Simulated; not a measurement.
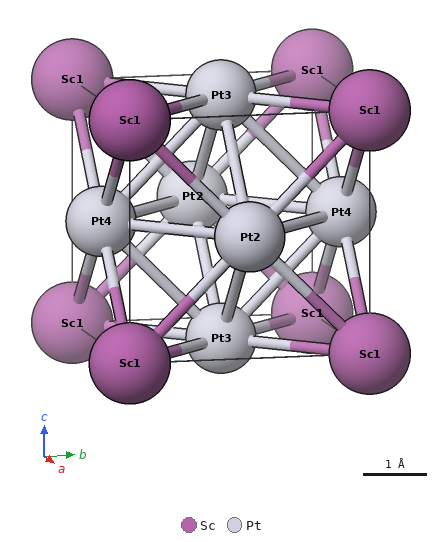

Figure 1. The structure as given in the input (ball-and-stick view of the cell of the calculation, seen slightly off an axis; atoms are numbered from 1 in the order of the input).

Run report: ScPt₃, band-structure calculation

The run: band-structure calculation of ScPt₃ (Pm-3m, 4 atoms in the cell). Method and program: DFT PBE, spin-orbit coupling, plane waves, PAW.

It belongs to a series of runs on one base structure; here: spin-orbit coupling: bands, spin texture, Fermi surface. Figures and captions count atoms from 1; the log counts them from 0 in places.

### What the program printed
```
Engine: dft, x86_64-unknown-linux-gnu
Pseudopotentials: kind: paw_fr
Pseudopotential: Sc, paw_fr, valence charge 11, recommended cutoff 420 eV (normal), Sc.paw#standard-fr
Pseudopotential: Pt, paw_fr, valence charge 18, recommended cutoff 420 eV (normal), Pt.paw#standard-fr
Functional definition: PBE
  parameter kappa = 0.804
  parameter beta = 0.06672455060314922
  exchange = pbe_x(kappa = kappa, mu = beta*pi^2/3)
  correlation = pbe_c(beta = beta)
non-collinear run that drives no moment, with spin-orbit: no starting moment large enough to seed its density (crystal.atoms[].spin), no starting occupations that ask for one, no magnetisation constraint and no magnetic field, so the semilocal B_xc is pinned to zero
Crystal: 4 atoms, lattice volume = 61.817 Å³
Basis set: ecut = 420 eV, 1213 PW (Γ), exchange–correlation on 54×54×54 points (8 copies of the dense FFT grid, shifted against one another)
Bands: 78, of which v1, the nominal top of the filled ones, is band 65 counted from 1 (64 counted from 0)
Symmetry: 48 space group operations + 48 with time reversal
Magnetic group: BNS 221.93 (UNI 1595), of the structure as read, at distance tolerance 4.0e-5 Å
k-points: 20 of 216
Projection manifold: j_resolved (fully-relativistic pseudo-atomic orbitals)
Non-local potential: Sc, projectors of the file, l = 0: 3, l = 1: 4, l = 2: 6, l = 3: 2
Non-local potential: Pt, projectors of the file, l = 0: 3, l = 1: 4, l = 2: 4, l = 3: 2
PAW form: soft (Blöchl's): semilocal exchange-correlation on the pseudo side does not see the compensation charge
PAW one-centre angular grid: Sc, 590 points (default); XC on 183 of its mesh's 2593 points in the sphere
PAW one-centre angular grid: Pt, 590 points (default); XC on 64 Gauss nodes
Initial density: superposition of atomic densities (chi_scale 0.1, normalization cell, long waves kept (reshape's long-wave potential 0.00 eV rms))
Initial wavefunctions: pseudopotential atomic-orbital guess
Functional: x = pbe(κ = 0.804, μ = 0.2195149727645171), c = pbe(β = 0.06672455060314922)
SCF iter   1: F=—  HF=-39822.312648 eV  |F-HF|=—  |Δ(HF+E_count)|=         —  Δρ=3.06e-1  dr2=1.16e2  dr2_m=0.00e0 (ungated)  ethr=3.10e-3  |M|=0.00e0 ∫|m|=0.00e0 μB  |m|>n=0.0e0 m-floor=0.0e0 τ_xc=0.0e0  β_m=0.30  ⟨swp⟩=5.8  Hψ=3103  notcnv=0  defer=2
preconditioner: auto → Resta (q_TF=auto, 2.751 Å⁻¹)  ε∞=29.8  [insulator: Δε(μ)=0.068 eV  Ē_g=5.058 eV  σ=0.050 eV  W_gap=0.66  n_scr=18 (ndim 8)  ℏωp=27.1 eV  f_vac=0.000  D(μ)=3.77/eV (n_scr^D=32)  ε∞_Penn≈29.8]
spin=Noncollinear: Resta preconditioning applied to the charge; magnetization (m_x, m_y, m_z) channels mix plain (no charge-response kernel on spin).
SCF iter   2: F=—  HF=-39813.178953 eV  |F-HF|=—  |Δ(HF+E_count)|=    9.13e0  Δρ=5.91e-2  dr2=1.78e0  dr2_m=0.00e0 (ungated)  ethr=3.10e-3  |M|=0.00e0 ∫|m|=0.00e0 μB  |m|>n=0.0e0 m-floor=0.0e0 τ_xc=0.0e0  β_m=0.30  ⟨swp⟩=3.2  Hψ=1591  notcnv=0  defer=94
SCF iter   3: F=—  HF=-39812.962022 eV  |F-HF|=—  |Δ(HF+E_count)|=   2.17e-1  Δρ=4.10e-2  dr2=8.41e-1  dr2_m=0.00e0 (ungated)  ethr=2.73e-3  |M|=0.00e0 ∫|m|=0.00e0 μB  |m|>n=0.0e0 m-floor=0.0e0 τ_xc=0.0e0  β_m=0.62  ⟨swp⟩=2.1  Hψ=933  notcnv=0  defer=126
SCF iter   4: F=—  HF=-39812.807146 eV  |F-HF|=—  |Δ(HF+E_count)|=   1.55e-1  Δρ=7.84e-3  dr2=3.30e-2  dr2_m=0.00e0 (ungated)  ethr=1.29e-3  |M|=0.00e0 ∫|m|=0.00e0 μB  |m|>n=0.0e0 m-floor=0.0e0 τ_xc=0.0e0  β_m=0.81  ⟨swp⟩=2.0  Hψ=1313  notcnv=0  defer=126
SCF iter   5: F=—  HF=-39812.800386 eV  |F-HF|=—  |Δ(HF+E_count)|=   6.76e-3  Δρ=1.69e-3  dr2=2.88e-3  dr2_m=0.00e0 (ungated)  ethr=5.08e-5  |M|=0.00e0 ∫|m|=0.00e0 μB  |m|>n=0.0e0 m-floor=0.0e0 τ_xc=0.0e0  β_m=0.90  ⟨swp⟩=2.4  Hψ=1229  notcnv=0  defer=128
SCF iter   6: F=—  HF=-39812.800214 eV  |F-HF|=—  |Δ(HF+E_count)|=   1.72e-4  Δρ=9.07e-4  dr2=9.07e-4  dr2_m=0.00e0 (ungated)  ethr=4.43e-6  |M|=0.00e0 ∫|m|=0.00e0 μB  |m|>n=0.0e0 m-floor=0.0e0 τ_xc=0.0e0  β_m=0.95  ⟨swp⟩=2.3  Hψ=1111  notcnv=0  defer=128
SCF iter   7: F=—  HF=-39812.800088 eV  |F-HF|=—  |Δ(HF+E_count)|=   1.26e-4  Δρ=4.32e-4  dr2=2.43e-4  dr2_m=0.00e0 (ungated)  ethr=1.40e-6  |M|=0.00e0 ∫|m|=0.00e0 μB  |m|>n=0.0e0 m-floor=0.0e0 τ_xc=0.0e0  β_m=0.98  ⟨swp⟩=1.6  Hψ=736  notcnv=0  defer=128
SCF iter   8: F=—  HF=-39812.800041 eV  |F-HF|=—  |Δ(HF+E_count)|=   4.80e-5  Δρ=1.17e-4  dr2=1.85e-5  dr2_m=0.00e0 (ungated)  ethr=3.74e-7  |M|=0.00e0 ∫|m|=0.00e0 μB  |m|>n=0.0e0 m-floor=0.0e0 τ_xc=0.0e0  β_m=0.99  ⟨swp⟩=2.1  Hψ=917  notcnv=0  defer=128
SCF iter   9: F=—  HF=-39812.800044 eV  |F-HF|=—  |Δ(HF+E_count)|=   3.71e-6  Δρ=2.21e-5  dr2=6.60e-7  dr2_m=0.00e0 (ungated)  ethr=2.85e-8  |M|=0.00e0 ∫|m|=0.00e0 μB  |m|>n=0.0e0 m-floor=0.0e0 τ_xc=0.0e0  β_m=0.99  ⟨swp⟩=2.0  Hψ=971  notcnv=0  defer=128
SCF iter  10: F=—  HF=-39812.800034 eV  |F-HF|=—  |Δ(HF+E_count)|=   1.07e-5  Δρ=2.89e-6  dr2=4.94e-9  dr2_m=0.00e0 (ungated)  ethr=1.02e-9  |M|=0.00e0 ∫|m|=0.00e0 μB  |m|>n=0.0e0 m-floor=0.0e0 τ_xc=0.0e0  β_m=1.00  ⟨swp⟩=2.0  Hψ=1054  notcnv=0  defer=128
SCF iter  11: F=—  HF=-39812.800034 eV  |F-HF|=—  |Δ(HF+E_count)|=  4.07e-10  Δρ=7.17e-7  dr2=4.75e-10  dr2_m=0.00e0 (ungated)  ethr=7.60e-12  |M|=0.00e0 ∫|m|=0.00e0 μB  |m|>n=0.0e0 m-floor=0.0e0 τ_xc=0.0e0  β_m=1.00  ⟨swp⟩=2.1  Hψ=1081  notcnv=0  defer=128
SCF iter  12: F=-39812.800034 eV  HF=-39812.800034 eV  |F-HF|=7.28e-12  |Δ(HF+E_count)|=  2.91e-11  Δρ=1.04e-7  dr2=4.52e-12  dr2_m=0.00e0 (ungated)  ethr=1.00e-12  |M|=0.00e0 ∫|m|=0.00e0 μB  |m|>n=0.0e0 m-floor=0.0e0 τ_xc=0.0e0  ⟨swp⟩=9.9  Hψ=3963  notcnv=0
SCF 1 converged in 12 iterations: F = -39812.800034 eV  dr2 = 4.52e-12
  greatest PAW one-centre occupation: 1.000 electrons in one spin orbital (limit 2), on the Pt atom at site 3 (counted from 0), in its partial waves of l = 0
```

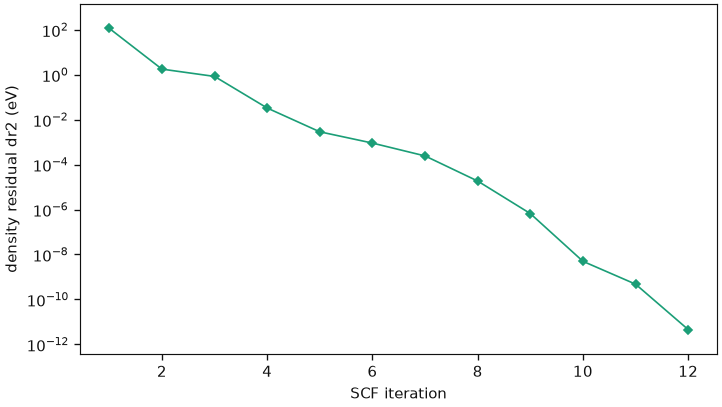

Figure 2. Convergence of the self-consistent field: density residual dr2 against the SCF iteration. The residual falls at every step.

```
NSCF: frozen V_eff on 62 k-points
NSCF: frozen V_eff on 56 k-points
SCF converged after 12 iterations
Magnetization: |M| = 0.0000 μB,  M = (+0.0000, +0.0000, +0.0000) μB
Absolute magnetization: 0.0000 μB (∫|m|)
  site 0: m = (+0.0000, +0.0000, +0.0000) μB, |m| = 0.0000 μB  (R = 1.15 Å)
  site 1: m = (+0.0000, +0.0000, +0.0000) μB, |m| = 0.0000 μB  (R = 1.15 Å)
  site 2: m = (+0.0000, +0.0000, +0.0000) μB, |m| = 0.0000 μB  (R = 1.15 Å)
  site 3: m = (+0.0000, +0.0000, +0.0000) μB, |m| = 0.0000 μB  (R = 1.15 Å)
Free energy (F): -39812.800034 eV
Harris-Foulkes:  -39812.800034 eV  (|F-HF|=7.28e-12)
Internal energy: -39812.795653 eV  (E = F + TS)
E sigma→0 (E₀):  -39812.797843 eV
Entropy (-TS):   -0.004381 eV (-1.095 meV/atom)
Fermi energy:    20.902157 eV
--- Per-component energies (eV) ---
  E_band       = -573.641419
  E_kinetic    = 2181.182151
  E_local      = -5366.450092  (includes V_loc(G=0)·N_el)
  E_nonlocal   = 641.836625
  E_hartree    = 1990.681731
  E_xc         = -895.412343
  E_vxc        = -1045.502937  (∫ρ·V_xc dr)
  E_paw        = -29395.581434  (= ΣΔE_a)
  E_vpaw       = -966.071195  (= ΣTr[D̂ρ^β])
  E_aug_tail   = 0.000511  (compensation charges beyond the density's cutoff)
  E_ewald      = -8969.052800
  E_smearing   = -0.004381  (= −TS)
  E_closure    = 0.000000  (closes the sum)
  Σ components = -39812.800034   (vs F -39812.800034, Δ=0.00e0)
--- Forces (eV/Å), atoms counted from 1 ---
  atom   1  Sc     0.00000000    -0.00000000    -0.00000000
  atom   2  Pt     0.00000000    -0.00000000    -0.00000000
  atom   3  Pt     0.00000000     0.00000000     0.00000000
  atom   4  Pt     0.00000000    -0.00000000     0.00000000
  max |Σ_I F_I| component: 1.39e-28 eV/Å
--- Stress (GPa, compression-positive) ---
        7.983885       0.000000       0.000000
       -0.000000       7.983885       0.000000
        0.000000       0.000000       7.983885
  P = ⅓ Tr σ = 7.9839 GPa (79.839 kbar)
--- Band table (eV; the first three rows and the last of 20) ---
  k-point 0: bands = ["-77.3093", "-77.3093", "-77.2794", "-77.2794", "-77.2794", "-77.2794", "-42.6680", "-42.6680", "-42.6680", "-42.6680", "-42.5745", "-42.5745", "-27.9917", "-27.9917", "-27.8689", "-27.8689", "-27.7632", "-27.7632", "-27.7632", "-27.7632", "-27.6385", "-27.6385", "-27.5048", "-27.5048", "-27.5048", "-27.5048", "-6.9920", "-6.9920", "-6.4860", "-6.4860", "-6.4860", "-6.4860", "11.7664", "11.7664", "14.4568", "14.4568", "14.7033", "14.7033", "14.7033", "14.7033", "14.9170", "14.9170", "15.0749", "15.0749", "15.0749", "15.0749", "17.8247", "17.8247", "17.8247", "17.8247", "18.5033", "18.5033", "19.9488", "19.9488", "19.9488", "19.9488", "20.9299", "20.9299", "21.0482", "21.0482", "21.5782", "21.5782", "21.5782", "21.5782", "22.8818", "22.8818", "22.8818", "22.8818", "23.7324", "23.7324", "24.3560", "24.3560", "24.3560", "24.3560", "25.4228", "25.4228", "25.4579", "25.4579"]
  k-point 1: bands = ["-77.3075", "-77.3075", "-77.2812", "-77.2812", "-77.2794", "-77.2794", "-42.6680", "-42.6680", "-42.6625", "-42.6625", "-42.5801", "-42.5801", "-28.0095", "-28.0095", "-27.8494", "-27.8494", "-27.7522", "-27.7522", "-27.7503", "-27.7503", "-27.6419", "-27.6419", "-27.5203", "-27.5203", "-27.5136", "-27.5136", "-6.9983", "-6.9983", "-6.4981", "-6.4981", "-6.4884", "-6.4884", "12.1215", "12.1215", "14.6706", "14.6706", "14.8432", "14.8432", "14.9566", "14.9566", "15.0932", "15.0932", "15.2531", "15.2531", "15.2833", "15.2833", "17.7311", "17.7311", "17.8854", "17.8854", "18.4985", "18.4985", "19.6858", "19.6858", "19.8625", "19.8625", "20.0813", "20.0813", "20.4708", "20.4708", "20.6393", "20.6393", "21.3389", "21.3389", "21.7222", "21.7222", "23.3834", "23.3834", "23.5879", "23.5879", "24.1884", "24.1884", "24.4724", "24.4724", "25.4179", "25.4179", "25.9180", "25.9180"]
  k-point 2: bands = ["-77.3030", "-77.3030", "-77.2857", "-77.2857", "-77.2794", "-77.2794", "-42.6681", "-42.6681", "-42.6484", "-42.6484", "-42.5946", "-42.5946", "-28.0356", "-28.0356", "-27.8219", "-27.8219", "-27.7238", "-27.7238", "-27.7141", "-27.7141", "-27.6537", "-27.6537", "-27.5597", "-27.5597", "-27.5323", "-27.5323", "-7.0115", "-7.0115", "-6.5217", "-6.5217", "-6.4931", "-6.4931", "13.0733", "13.0733", "15.0902", "15.0902", "15.1931", "15.1931", "15.3699", "15.3699", "15.7080", "15.7080", "15.8191", "15.8191", "15.8989", "15.8989", "17.4339", "17.4339", "17.8234", "17.8234", "18.2100", "18.2100", "18.4565", "18.4565", "19.1214", "19.1214", "19.1342", "19.1342", "19.5497", "19.5497", "19.6994", "19.6994", "20.2471", "20.2471", "21.4424", "21.4424", "22.9699", "22.9699", "23.0590", "23.0590", "23.8471", "23.8471", "24.0670", "24.0670", "25.3658", "25.3658", "27.5157", "27.5157"]
  k-point 19: bands = ["-77.2893", "-77.2893", "-77.2893", "-77.2893", "-77.2893", "-77.2893", "-42.6380", "-42.6380", "-42.6380", "-42.6380", "-42.6380", "-42.6380", "-27.9867", "-27.9867", "-27.8428", "-27.8428", "-27.8369", "-27.8369", "-27.6792", "-27.6792", "-27.6792", "-27.6792", "-27.5134", "-27.5134", "-27.5134", "-27.5134", "-7.0095", "-7.0095", "-6.5156", "-6.5156", "-6.5156", "-6.5156", "14.2314", "14.2314", "14.3191", "14.3191", "14.3191", "14.3191", "14.9520", "14.9520", "16.6757", "16.6757", "16.6757", "16.6757", "17.5866", "17.5866", "17.9692", "17.9692", "17.9692", "17.9692", "18.2105", "18.2105", "18.8615", "18.8615", "18.8615", "18.8615", "20.4002", "20.4002", "20.7060", "20.7060", "20.9300", "20.9300", "20.9300", "20.9300", "21.1780", "21.1780", "21.1780", "21.1780", "21.7738", "21.7738", "23.0739", "23.0739", "23.8790", "23.8790", "23.8790", "23.8790", "24.9360", "24.9360"]
--- Löwdin populations: 4 sites ---
  site symbol       q [e]
     0     Sc     10.8630
     1     Pt     17.8578
     2     Pt     17.8578
     3     Pt     17.8578
  spilling = 0.008670 (of n_electrons = 65.000000)
--- Fermi surface from the table of eigenstates, both spin states counted (twice the sheets' area in a run without spin) ---
  How far the three rows differ hints at the mesh's error and does not bound it.
  reading                E - E_F (eV)   area (Å⁻²)  resistivity times mean free path along x, y, z (Ω·m²), under one mean free path over the surface
  by tetrahedra               -0.0029       29.903  1.0223e-15  1.0223e-15  1.0223e-15
  by the states' slopes        0.0390       25.713  1.1890e-15  1.1890e-15  1.1890e-15
  on every second point       -0.0450       27.621  1.1068e-15  1.1068e-15  1.1068e-15
```

### File populations.tsv
```
# site	symbol	l	j	q
# orbitals = lowdin
# n_electrons = 65.000000
# spilling = 0.008670
0	Sc	0_3S	0.5	1.970966
0	Sc	0_4S	0.5	0.877339
0	Sc	1_3P	0.5	1.998565
0	Sc	1_3P	1.5	3.996245
0	Sc	2_3D	1.5	0.822028
0	Sc	2_3D	2.5	1.197831
1	Pt	0_5S	0.5	1.973309
1	Pt	0_6S	0.5	0.972993
1	Pt	1_5P	0.5	1.998348
1	Pt	1_5P	1.5	3.994166
1	Pt	2_5D	1.5	3.695538
1	Pt	2_5D	2.5	5.223478
2	Pt	0_5S	0.5	1.973309
2	Pt	0_6S	0.5	0.972993
2	Pt	1_5P	0.5	1.998348
2	Pt	1_5P	1.5	3.994166
2	Pt	2_5D	1.5	3.695538
2	Pt	2_5D	2.5	5.223478
3	Pt	0_5S	0.5	1.973309
3	Pt	0_6S	0.5	0.972993
3	Pt	1_5P	0.5	1.998348
3	Pt	1_5P	1.5	3.994166
3	Pt	2_5D	1.5	3.695538
3	Pt	2_5D	2.5	5.223478
```

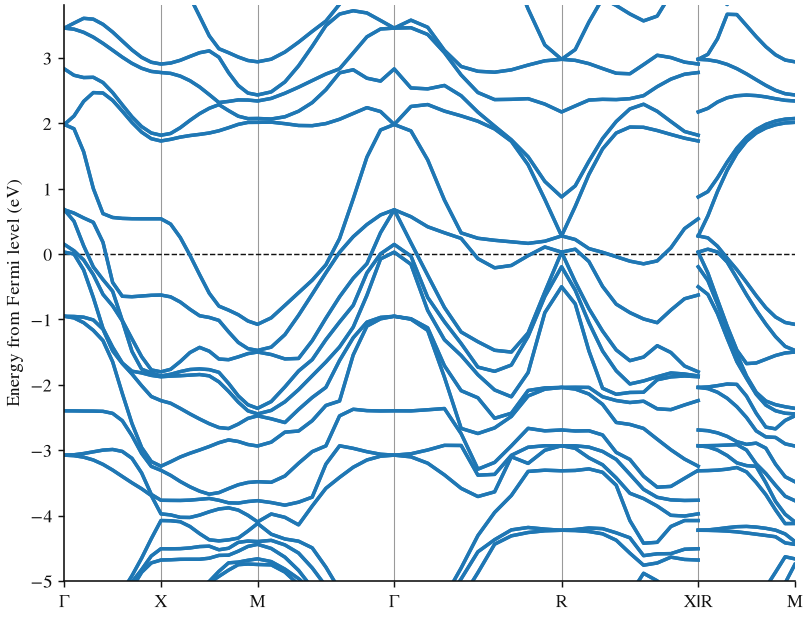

Figure 3. Band structure along Γ–X–M–Γ–R–X|R–M, with energies from the Fermi level. Bands cross the Fermi level: a metal at this level of theory.

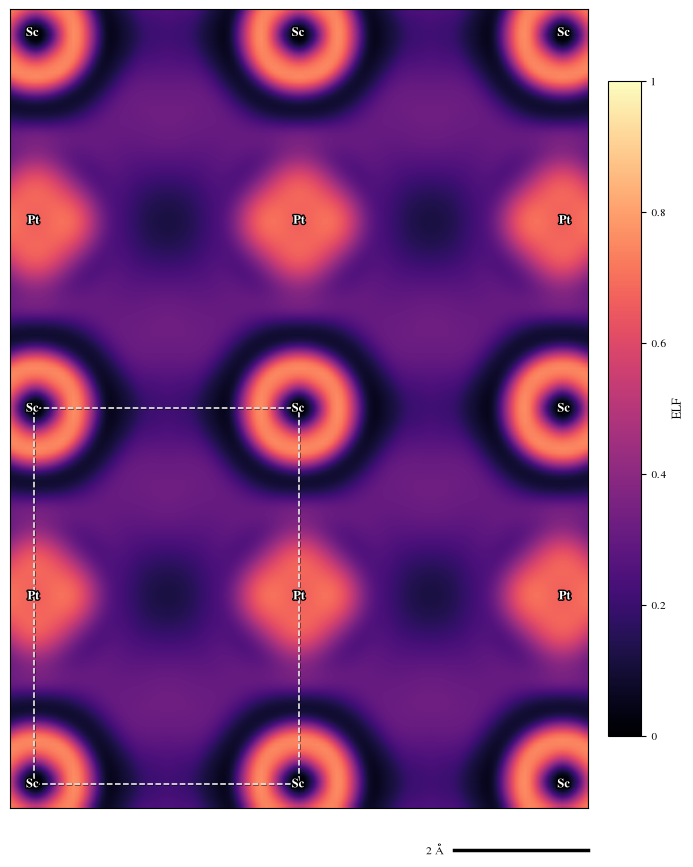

Figure 4. ELF on the (101) plane of the conventional cell. Sc–Pt (2.80 Å): the ELF is about 0.25 at the midpoint, as expected for ionic bonding with no shared pair. The strong features right at Sc and Pt lie inside the PAW spheres (semicore, d or f shells) and say nothing about bonding. The fields are those of the smooth PAW valence density.

This output came from the following input.

### Input file
```yaml
crystal:
  lattice:
    - [3.9539979817, 0.0, 0.0]
    - [0.0, 3.9539979817, 0.0]
    - [0.0, 0.0, 3.9539979817]
  atoms:
    - { symbol: Sc, position: [0.0, 0.0, 0.0] }
    - { symbol: Pt, position: [0.0, 0.5, 0.5] }
    - { symbol: Pt, position: [0.5, 0.5, 0.0] }
    - { symbol: Pt, position: [0.5, 0.0, 0.5] }
basis:
  ecutwfc: 420
  ecutrho_ratio: 4
kpoints:
  mp_grid: { grid: [6, 6, 6] }
  band_path:
    path:
      - [[0.0, 0.0, 0.0], [0.0, 0.5, 0.0], [0.5, 0.5, 0.0], [0.0, 0.0, 0.0], [0.5, 0.5, 0.5], [0.0, 0.5, 0.0]]
      - [[0.5, 0.5, 0.5], [0.5, 0.5, 0.0]]
    npoints: 10
hamiltonian:
  xc: pbe
scf:
  occupations: { method: gaussian, width: 0.05 }
output:
  forces: true
  stress: true
  eigenvalues: true
  populations: true
  eigenstates:
    nscf_kmesh: { grid: [10, 10, 10] }
    de_dk: true
    e_range: [-2.5, 2.5]
  write_density: true
  write_potential: true
  elf: true
  volumetric_format: npy
magnetization:
  noncollinear: true
  spin_orbit: true
```

Run as:
```bash
dft run input.yaml --threads 8 --pin off --max-ram 15360MiB --backend cpu --events-out ev --progress --plain --runs-dir out
```

### Key numbers

```json
{"quantity": "outcome", "value": "converged"}
{"quantity": "space group (tolerance 0.01 Å)", "value": "Pm-3m (221)"}
{"quantity": "electrons treated", "value": "65"}
{"quantity": "free energy", "value": "−39812.8000 eV"}
{"quantity": "Fermi energy", "value": "20.902 eV"}
{"quantity": "gap on the k-point mesh", "value": "none (metallic)"}
{"quantity": "net moment of the cell", "value": "0.00 μB"}
{"quantity": "integrated absolute moment", "value": "0.00 μB"}
{"quantity": "pressure", "value": "7.98 GPa"}
{"quantity": "largest force (length of the vector)", "value": "under 0.001 eV/Å"}
{"quantity": "hardware", "value": "8 threads of Intel Xeon @ 2.50GHz (Skylake/Cascade Lake), 32 GiB of memory available, shared host"}
{"quantity": "wall time", "value": "14 s (CPU time 1.8 min)"}
{"quantity": "peak memory", "value": "1.2 GiB"}
```

The cell is under a pressure of 8.0 GPa at this level, so it is not at its equilibrium volume.
